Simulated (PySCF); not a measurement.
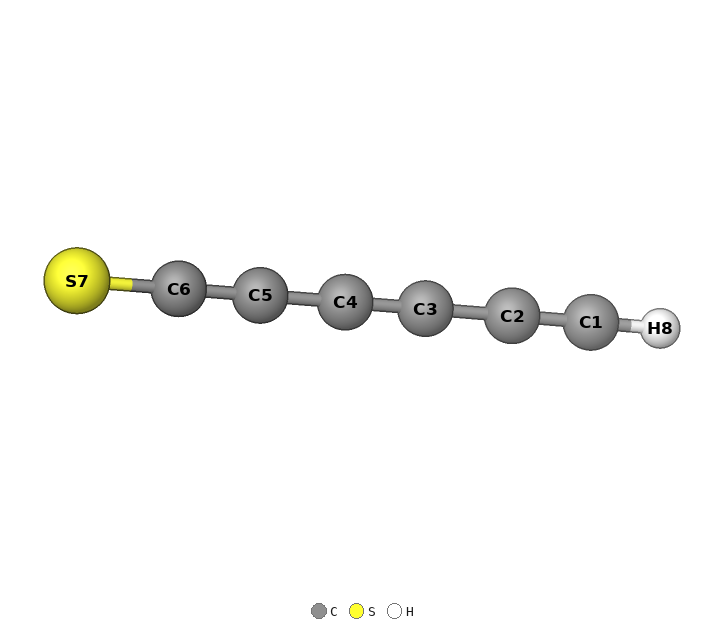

The species is neutral and a spin doublet. Computed geometry: PBE0-D3(BJ)/def2-SVP optimisation. No frequency run is at hand to confirm it as a minimum. Method: UKS B3LYP, IGLO-III on C S, pcH-1 on H, non-relativistic (PySCF 2.14.0).

Give the isotropic hyperfine couplings (Fermi-contact term alone) of C1, C2, C3, C4, C5, C6, S7, H8.

```
atom  isotope  a_iso (MHz)
  C1      13C         21.4
  C2      13C        −32.9
  C3      13C         27.3
  C4      13C        −39.3
  C5      13C         24.4
  C6      13C        −29.0
  S7      33S         12.4
  H8       1H        −21.4
```

The run warned: orbitally degenerate or nearly so: second-order g, spin-orbit hyperfine and D do not apply.

Run time: the PySCF run behind this (8 atoms in its input) took 51 s (wall time) on one thread of Arm Neoverse V1, with a peak memory of 0.95 GiB. The host was shared, so the time is rough.
